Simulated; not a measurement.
Consider VO2 (1T sheet).

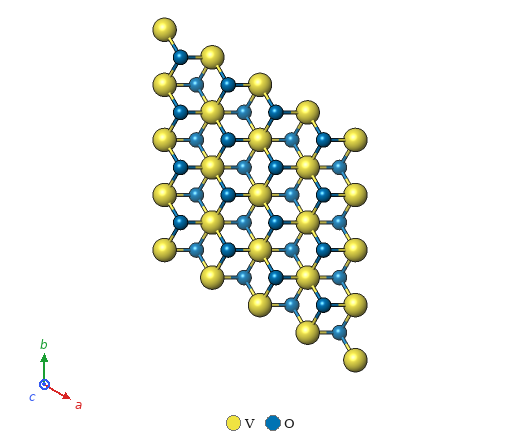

The structure (vanadium yellow, oxygen blue). 4×4×1 cells are drawn. Some periodic images of atoms are drawn too.

The cell holds 3 atoms: 1 V and 2 O. Its edges and angles: a = 2.785 Å, b = 2.785 Å, c = 28.557 Å, α = 90.0°, β = 90.0°, γ = 120.0°. Vacuum lies along c.

```
V O
1.0
     0.00000    1.96920    1.96920
     1.96920   -1.96920    0.00000
    16.48761   16.48761  -16.48761
V O
1 2
Direct
  0.00000 0.00000 0.32179
  0.33333 0.66667 0.35744
  0.66667 0.33333 0.28613
```

The structure was relaxed with LDA. The structure was generated from a model, not taken from a measurement. The runs that relaxed it are not among those shown. The program's search for lower electronic states was switched off, so nothing shows that the state found is the lowest. PAW set soft_2, made with PBE.

A constrained-RPA run (non-magnetic LDA; V d + anion p, bands v7 to c4, 6×6×1 mesh, medium accuracy) builds 11 functions on bands 12 eV wide, with 13.0 electrons in the window. The bare on-site interaction is 20.7 eV and the bare J 0.74 eV.

Estimate U, U′ and J.

On the V d shell, U = 13.21 eV (64 % of the bare value), U′ = 11.97 eV, J = 0.61 eV.

The parent state is non-magnetic and the interaction static (zero frequency); U depends on the window and the orbitals, so it belongs to this model alone. A window that holds the anion p bands defines a model with explicit ligands; its U belongs to that model and is not the U of DFT+U.

Cost of the run (SCF and constrained RPA, LDA, VO2, 3 atoms, k-mesh 12×12×1, cutoff 420 eV, screening k-mesh 6×6×1): 3.7 min of wall time on 4 threads of Arm Neoverse V1, shared host.

[Paths, hosts, dates, memory and timing lines, banners, echoed tables and standing remarks are left out of the program output.]

[Logs are printed without paths, hosts, clocks, repeated set-up lines and the standing remarks that a program may print on its own settings, such as how far it seeks lower states.]

[Runs of the session that timed out or met a known fault of the program may be left out.]

[Hosts, paths, dates, database ids (printed as entryN), source tags and the programs' standing remarks are cut or masked in the printed files.]
